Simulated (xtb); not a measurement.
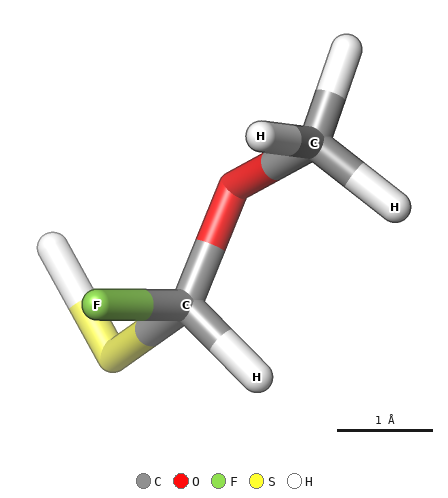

Figure 1. The starting structure (stick view, seen at a tilt). Bond lengths as drawn: C–F 1.38 Å, C–H 1.09 to 1.10 Å, C–O 1.36 to 1.42 Å, C–S 1.81 Å and H–S 1.33 Å.

## Molecular dynamics, with input and output: C₂H₅FOS

System: C₂H₅FOS.
Method: GFN2-xTB (xtb 6.7.1).

The starting geometry was optimised with GFN2-xTB.

**The program's output**
```
* xtb version 6.7.1
   ID    Z sym.   atoms
    1    6 C      1, 3
    2    8 O      2
    3    9 F      4
    4   16 S      5
    5    1 H      6-10

           -------------------------------------------------
          |                Calculation Setup                |
           -------------------------------------------------

          program call               : xtb struc.xyz --gfn 2 --md -I input.inp
          coordinate file            : struc.xyz
          omp threads                :                     1

           -------------------------------------------------
          |                 G F N 2 - x T B                 |
           -------------------------------------------------

      * Hamiltonian:
        H0-scaling (s, p, d)           1.850000    2.230000    2.230000
        zeta-weighting                 0.500000
      * Dispersion:
        s8                             2.700000
        a1                             0.520000
        a2                             5.000000
        s9                             5.000000
      * Repulsion:
        kExp                           1.500000    1.000000
        rExp                           1.000000
      * Coulomb:
        alpha                          2.000000
        third order                    shell-resolved
        anisotropic                    true
        a3                             3.000000
        a5                             4.000000
        cn-shift                       1.200000
        cn-exp                         4.000000
        max-rad                        5.000000

          ...................................................
          :                      SETUP                      :
          :.................................................:
          :  # basis functions                  31          :
          :  # atomic orbitals                  30          :
          :  # shells                           16          :
          :  # electrons                        32          :
          :  max. iterations                   250          :
          :  Hamiltonian                  GFN2-xTB          :
          :  restarted?                      false          :
          :  GBSA solvation                  false          :
          :  PC potential                    false          :
          :  electronic temp.          300.0000000     K    :
          :  accuracy                    1.0000000          :
          :  -> integral cutoff          0.2500000E+02      :
          :  -> integral neglect         0.1000000E-07      :
          :  -> SCF convergence          0.1000000E-05 Eh   :
          :  -> wf. convergence          0.1000000E-03 e    :
          :  Broyden damping             0.4000000          :
          :  net charge                          0          :
          :  unpaired electrons                  0          :
          ...................................................

 iter      E             dE          RMSdq      gap      omega  full diag
   1    -18.9213484 -0.189213E+02  0.515E+00    5.53       0.0  T
   2    -18.9675601 -0.462117E-01  0.302E+00    4.84       1.0  T
   3    -18.9701325 -0.257242E-02  0.128E+00    4.79       1.0  T
   4    -18.9720906 -0.195805E-02  0.315E-01    4.61       1.0  T
   5    -18.9720958 -0.525424E-05  0.116E-01    4.63       1.0  T
   6    -18.9721134 -0.176380E-04  0.278E-02    4.63       1.1  T
   7    -18.9721136 -0.199255E-06  0.611E-03    4.63       5.2  T
   8    -18.9721137 -0.279885E-07  0.200E-03    4.63      15.8  T
   9    -18.9721137 -0.907660E-08  0.656E-04    4.63      48.2  T
  10    -18.9721137 -0.246278E-09  0.253E-04    4.63     125.0  T

   *** convergence criteria satisfied after 10 iterations ***

         #    Occupation            Energy/Eh            Energy/eV
      -------------------------------------------------------------
         1        2.0000           -0.8367025             -22.7678
       ...           ...                  ...                  ...
        10        2.0000           -0.5336064             -14.5202
        11        2.0000           -0.5125167             -13.9463
        12        2.0000           -0.4984100             -13.5624
        13        2.0000           -0.4842964             -13.1784
        14        2.0000           -0.4721297             -12.8473
        15        2.0000           -0.4548870             -12.3781
        16        2.0000           -0.3995308             -10.8718 (HOMO)
        17                         -0.2292580              -6.2384 (LUMO)
        18                         -0.1373364              -3.7371
        19                         -0.0528898              -1.4392
        20                         -0.0471917              -1.2842
        21                         -0.0237661              -0.6467
       ...                                ...                  ...
        30                          0.5175342              14.0828
      -------------------------------------------------------------
                  HL-Gap            0.1702728 Eh            4.6334 eV
             Fermi-level           -0.3143944 Eh           -8.5551 eV

 SCC (total)                   0 d,  0 h,  0 min,  0.007 sec
 SCC setup                      ...        0 min,  0.000 sec (  1.991%)
 Dispersion                     ...        0 min,  0.000 sec (  1.145%)
 classical contributions        ...        0 min,  0.000 sec (  0.249%)
 integral evaluation            ...        0 min,  0.001 sec ( 15.188%)
 iterations                     ...        0 min,  0.004 sec ( 50.749%)
 molecular gradient             ...        0 min,  0.002 sec ( 28.580%)
 printout                       ...        0 min,  0.000 sec (  1.935%)

         :::::::::::::::::::::::::::::::::::::::::::::::::::::
         ::                     SUMMARY                     ::
         :::::::::::::::::::::::::::::::::::::::::::::::::::::
         :: total energy             -18.864202586046 Eh    ::
         :: gradient norm              0.000057847202 Eh/a0 ::
         :: HOMO-LUMO gap              4.633359328383 eV    ::
         ::.................................................::
         :: SCC energy               -18.972110997787 Eh    ::
         :: -> isotropic ES            0.036167415970 Eh    ::
         :: -> anisotropic ES         -0.000555228495 Eh    ::
         :: -> anisotropic XC         -0.001470600093 Eh    ::
         :: -> dispersion             -0.005002321838 Eh    ::
         :: repulsion energy           0.107908411740 Eh    ::
         :: add. restraining           0.000000000000 Eh    ::
         :: total charge              -0.000000000000 e     ::
         :::::::::::::::::::::::::::::::::::::::::::::::::::::

           -------------------------------------------------
          |                Property Printout                |
           -------------------------------------------------

    * Orbital Energies and Occupations

         #    Occupation            Energy/Eh            Energy/eV
      -------------------------------------------------------------
         1        2.0000           -0.8367025             -22.7678
       ...           ...                  ...                  ...
         4        2.0000           -0.6781591             -18.4536
         5        2.0000           -0.6436844             -17.5155
         6        2.0000           -0.6016906             -16.3728
         7        2.0000           -0.5931167             -16.1395
         8        2.0000           -0.5817941             -15.8314
         9        2.0000           -0.5430521             -14.7772
        10        2.0000           -0.5336064             -14.5202
        11        2.0000           -0.5125167             -13.9463
        12        2.0000           -0.4984100             -13.5624
        13        2.0000           -0.4842964             -13.1784
        14        2.0000           -0.4721297             -12.8473
        15        2.0000           -0.4548870             -12.3781
        16        2.0000           -0.3995308             -10.8718 (HOMO)
        17                         -0.2292580              -6.2384 (LUMO)
        18                         -0.1373364              -3.7371
        19                         -0.0528898              -1.4392
        20                         -0.0471917              -1.2842
        21                         -0.0237661              -0.6467
        22                          0.0439806               1.1968
        23                          0.0758798               2.0648
        24                          0.1152330               3.1356
        25                          0.1192285               3.2444
        26                          0.1598225               4.3490
        27                          0.1816140               4.9420
       ...                                ...                  ...
        30                          0.5175342              14.0828
      -------------------------------------------------------------
                  HL-Gap            0.1702728 Eh            4.6334 eV
             Fermi-level           -0.3143944 Eh           -8.5551 eV

     #   Z          covCN         q      C6AA      α(0)
     1   6 C        3.658     0.033    20.297     6.466
     2   8 O        1.729    -0.294    18.889     5.868
     3   6 C        3.564     0.324    16.463     5.911
     4   9 F        0.801    -0.250    11.768     4.052
     5  16 S        1.938    -0.223   150.591    20.654
     6   1 H        0.925     0.078     2.000     2.212
     7   1 H        0.924     0.058     2.227     2.333
     8   1 H        0.924     0.044     2.393     2.419
     9   1 H        0.923     0.039     2.464     2.455
    10   1 H        0.923     0.192     1.139     1.669

 Mol. C6AA /au·bohr⁶  :       1258.745225
 Mol. C8AA /au·bohr⁸  :      35795.256435
 Mol. α(0) /au        :         54.039242

Wiberg/Mayer (AO) data.
largest (>0.10) Wiberg bond orders for each atom

 ---------------------------------------------------------------------------
     #   Z sym  total        # sym  WBO       # sym  WBO       # sym  WBO
 ---------------------------------------------------------------------------
     1   6 C    3.929 --     7 H    0.981     8 H    0.979     6 H    0.979
                             2 O    0.955
     2   8 O    2.129 --     3 C    1.050     1 C    0.955
     3   6 C    3.903 --     2 O    1.050     5 S    0.972     9 H    0.946
                             4 F    0.915
     4   9 F    1.029 --     3 C    0.915
     5  16 S    2.028 --     3 C    0.972    10 H    0.952
     6   1 H    0.994 --     1 C    0.979
     7   1 H    0.997 --     1 C    0.981
     8   1 H    0.998 --     1 C    0.979
     9   1 H    0.998 --     3 C    0.946
    10   1 H    0.963 --     5 S    0.952
 ---------------------------------------------------------------------------

Topologies differ in total number of bonds
Writing topology from bond orders to xtbtopo.mol

molecular dipole:
                 x           y           z       tot (Debye)
 q only:       -0.185       0.251       0.736
   full:       -0.370       0.060       1.031       2.790
molecular quadrupole (traceless):
                xx          xy          yy          xz          yz          zz
 q only:       -0.773      -1.498      -0.958      -0.046      -3.283       1.731
  q+dip:       -0.420      -3.669       0.118       3.512      -2.909       0.302
   full:       -0.577      -3.446      -0.061       2.785      -3.509       0.638

           -------------------------------------------------
          | TOTAL ENERGY              -18.864202586046 Eh   |
          | GRADIENT NORM               0.000057847202 Eh/α |
          | HOMO-LUMO GAP               4.633359328383 eV   |
           -------------------------------------------------
           -------------------------------------------------
          |               Molecular Dynamics                |
           -------------------------------------------------
 trajectories on xtb.trj or xtb.trj.<n>

 MD time /ps        :    0.20
 dt /fs             :    1.00
 SCC accuracy       :    2.00
 temperature /K     :  300.00
 max steps          :   200
 block length (av.) :  5000
 dumpstep(trj) /fs  :   20.00    20
 dumpstep(coords)/fs: 1000.00  1000
 H atoms mass (amu) :     1
 # deg. of freedom  :    30
 SHAKE off
         time (ps)    <Epot>      Ekin   <T>   T     Etot       error
      0    0.00      0.00000   0.0713    0.    0.   -18.79295    0.0000
 average properties
 Epot               :  -18.739761201076078
 Epot (accurate SCC):  -18.831251631078988
 Ekin               :   3.0901003146955042E-002
 Etot               :  -18.708860197929123
 T                  :   650.51828216598324
 normal exit of md()

------------------------------------------------------------------------
------------------------------------------------------------------------
 total:
 *  cpu-time:     0 d,  0 h,  0 min,  0.934 sec
 * ratio c/w:     0.993 speedup
 SCF:
 *  cpu-time:     0 d,  0 h,  0 min,  0.007 sec
 * ratio c/w:     0.977 speedup
 MD:
 *  cpu-time:     0 d,  0 h,  0 min,  0.912 sec
 * ratio c/w:     0.993 speedup
```

**Standard error**
```
normal termination of xtb
```

**Trajectory as extended XYZ (Å, eV, eV/Å), 10 frames, from step=0 to step=9**
```
10
Properties=species:S:1:pos:R:3 step=0 time_fs=0.0 energy=-513.32110
C    -0.7021    0.0103    1.2919
O    -0.1757    0.5812    0.1023
C     0.5648   -0.2693   -0.6524
F    -0.2443   -1.2270   -1.2311
S     1.4107    0.6889   -1.9377
H    -1.2381    0.8127    1.7919
H    -1.3874   -0.8086    1.0600
H     0.1060   -0.3569    1.9318
H     1.3310   -0.8288   -0.0907
H     0.3352    1.3976   -2.2659
10
Properties=species:S:1:pos:R:3 step=1 time_fs=20.0 energy=-512.21472
C    -0.6542    0.0452    1.4100
O    -0.3474    0.5340    0.1084
C     0.5429   -0.2402   -0.6762
F    -0.1930   -1.2154   -1.2643
S     1.4328    0.6653   -1.9869
H    -1.0422    1.0379    1.8143
H    -1.3263   -0.8047    1.2506
H     0.1187   -0.5036    1.7790
H     1.3708   -0.8655    0.0869
H     1.0930    1.8923   -1.5483
10
Properties=species:S:1:pos:R:3 step=2 time_fs=40.0 energy=-512.27429
C    -0.6324    0.0791    1.4496
O    -0.3819    0.5601    0.0624
C     0.4632   -0.2267   -0.6161
F    -0.1544   -1.2912   -1.3294
S     1.4162    0.6808   -1.9779
H    -0.8765    1.0977    1.8170
H    -1.2779   -0.8386    1.4758
H     0.3742   -0.4862    1.7231
H     1.1412   -0.6838   -0.0108
H     1.9001    1.6227   -1.1388
10
Properties=species:S:1:pos:R:3 step=3 time_fs=60.0 energy=-512.60526
C    -0.5892    0.1760    1.3711
O    -0.3589    0.4950    0.0272
C     0.4643   -0.2861   -0.7010
F    -0.1378   -1.2835   -1.3211
S     1.3576    0.7113   -1.9089
H    -0.9444    1.0840    1.8615
H    -1.2826   -0.7612    1.4225
H     0.4433   -0.2842    1.8864
H     1.3181   -0.7643   -0.0403
H     2.3878    0.9040   -1.1068
10
Properties=species:S:1:pos:R:3 step=4 time_fs=80.0 energy=-512.40483
C    -0.5696    0.2190    1.3334
O    -0.3360    0.4781   -0.0124
C     0.5586   -0.3561   -0.6556
F    -0.1977   -1.3394   -1.3380
S     1.3403    0.7708   -1.8726
H    -1.0797    0.9848    1.8168
H    -1.2505   -0.6474    1.4640
H     0.2310    0.1073    1.9538
H     1.3165   -0.9874    0.1158
H     2.6671    0.4695   -1.6274
10
Properties=species:S:1:pos:R:3 step=5 time_fs=100.0 energy=-512.40611
C    -0.6190    0.1946    1.3592
O    -0.2699    0.4727   -0.0143
C     0.4887   -0.3572   -0.7209
F    -0.1791   -1.3692   -1.3128
S     1.3634    0.8028   -1.8436
H    -1.2849    0.9924    1.6453
H    -1.1871   -0.6036    1.6138
H     0.2443    0.4095    1.9731
H     1.1762   -0.8317   -0.1931
H     2.2158   -0.1076   -2.2219
10
Properties=species:S:1:pos:R:3 step=6 time_fs=120.0 energy=-512.49442
C    -0.6522    0.1825    1.3588
O    -0.3226    0.5123   -0.0012
C     0.5318   -0.3050   -0.6218
F    -0.1646   -1.3501   -1.3222
S     1.3918    0.7716   -1.8578
H    -1.5377    0.7811    1.6926
H    -0.9922   -0.8888    1.3107
H     0.3979    0.4314    1.9721
H     1.3613   -0.8644    0.0435
H     1.4743   -0.0760   -2.9651
10
Properties=species:S:1:pos:R:3 step=7 time_fs=140.0 energy=-512.43978
C    -0.6638    0.1087    1.3502
O    -0.3943    0.5316    0.0397
C     0.5150   -0.2375   -0.6667
F    -0.0935   -1.2502   -1.2685
S     1.4287    0.6975   -1.8873
H    -1.6292    0.6955    1.4928
H    -0.8738   -1.0437    1.1641
H     0.2728    0.3353    1.9397
H     1.3576   -0.7018    0.1250
H     0.5304    0.3433   -2.7521
10
Properties=species:S:1:pos:R:3 step=8 time_fs=160.0 energy=-512.28117
C    -0.7314    0.0047    1.3706
O    -0.4132    0.5790    0.0239
C     0.5641   -0.1532   -0.5649
F    -0.0748   -1.2578   -1.2270
S     1.4467    0.6523   -1.9599
H    -1.5958    0.6880    1.5461
H    -0.9040   -1.1229    1.2526
H     0.1181    0.1756    1.8573
H     1.1885   -0.5214    0.0842
H     0.4439    1.4803   -2.4454
10
Properties=species:S:1:pos:R:3 step=9 time_fs=180.0 energy=-512.74666
C    -0.8002    0.0067    1.2732
O    -0.3630    0.5918    0.0638
C     0.5313   -0.1587   -0.6431
F    -0.0583   -1.3057   -1.1173
S     1.4311    0.6710   -2.0104
H    -1.5966    0.6495    1.6488
H    -1.0584   -0.9662    1.1197
H     0.0053   -0.1062    2.0918
H     1.4541   -0.5902    0.0403
H     1.0498    1.8613   -1.6004
```

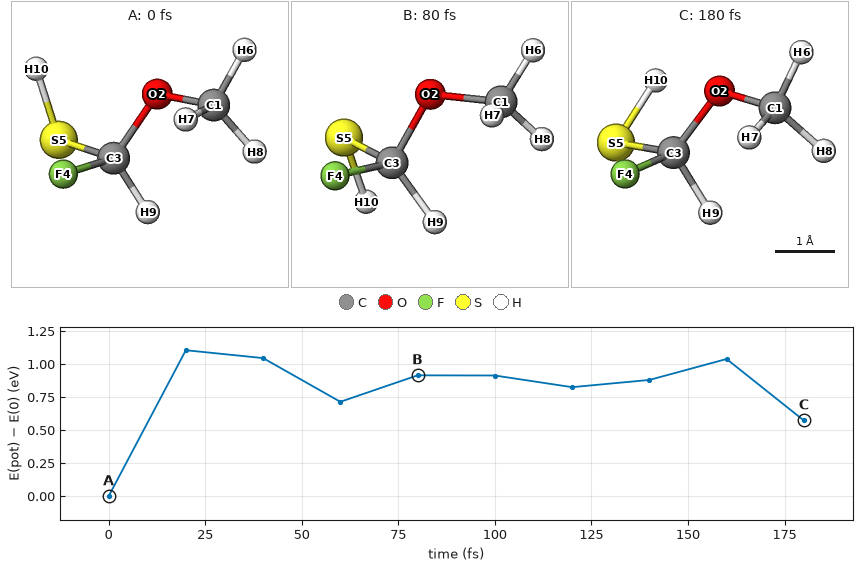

Figure 2. Frames of the molecular dynamics (ball-and-stick, seen at a tilt) above the curves, on which the letters mark them. The trajectory kept here has 10 frames over 180 fs. The potential energy ends 0.574 eV above its first value. After an unweighted best fit of the last frame on the first, the root-mean-square displacement is 0.35 Å, and H10 has moved furthest (0.77 Å).

The run was set up as follows.

**The input (struc.xyz)**
```
10

C     -0.70212000     0.01035100     1.29187500
O     -0.17570800     0.58119200     0.10233500
C      0.56478900    -0.26931400    -0.65240100
F     -0.24433100    -1.22701800    -1.23113100
S      1.41070200     0.68893100    -1.93767900
H     -1.23807400     0.81267700     1.79185900
H     -1.38743800    -0.80863000     1.05997100
H      0.10600500    -0.35695300     1.93176500
H      1.33097400    -0.82882100    -0.09067000
H      0.33519100     1.39758600    -2.26592400
```

**File input.inp**
```
$chrg 0
$spin 0
$md
   temp=300
   time=0.2
   step=1
   dump=20
   hmass=1
   shake=0
   nvt=false
$end
```

Command:
```bash
xtb struc.xyz --gfn 2 --md -I input.inp > run.log 2> xtb.err
```

**Summary**

| quantity | value |
| --- | --- |
| outcome | finished |
| trajectory | 10 frames kept, 180 fs |
| electrons treated | 32 |
| potential energy (first step) | −18.864203 hartree |
| dispersion energy (first step) | −0.005002 hartree |
| basis functions (first step) | 31 |
| hardware | 1 thread of Intel Xeon @ 2.70GHz, 189 GiB of memory available, shared host |
| wall time | 0.97 s |
| peak memory | 0.072 GiB |

**Remarks**

Settings noted for this run: method = gfn2-xtb; task = md; geo = {"prev": "A"}; x = {"md_temperature": 300, "md_time": 0.2, "time_step": 1, "md_dump": 20, "hydrogen_mass": 1, "shake": 0, "nvt": "false"}. So short a trajectory is not equilibrated.
